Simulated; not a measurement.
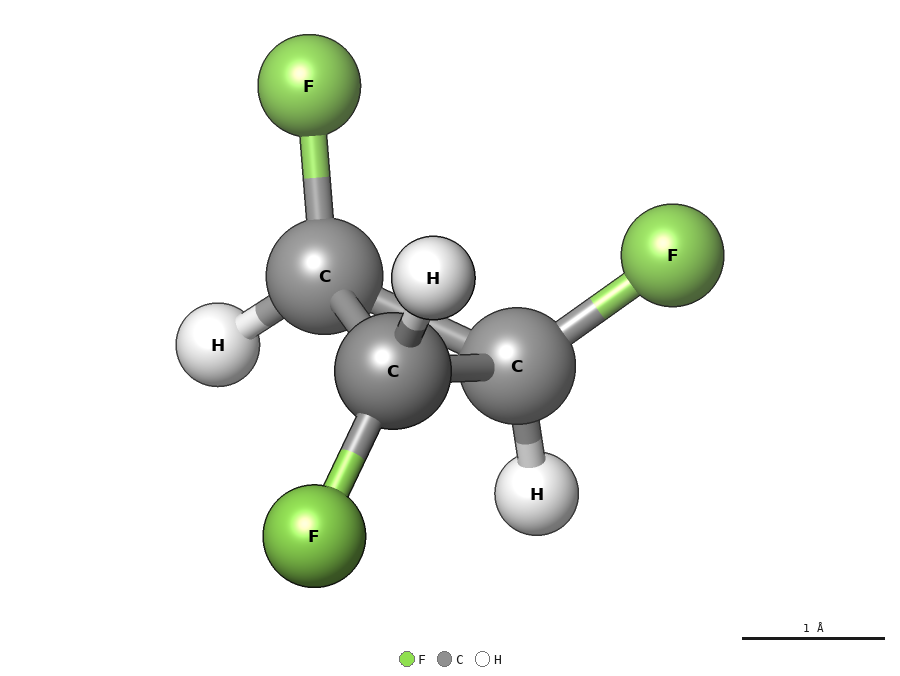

(Drawn from a calculation with the program.)

Every bond is drawn as one stick, whatever its order.

Describe the molecule.

The molecule is C3H3F3. As SMILES it reads `F[C@H]1[C@H](F)[C@H]1F`. Independent rings (smallest set): 1 of 3 members. Among its groups: C–F bond. The point group is Cs.

Timing: a run of the PBE0-D4/def2-TZVP relaxation behind this (9 atoms in its input) took 18 s (wall time) on 4 threads of Arm Neoverse V1. The host was shared, and the program was a development build.
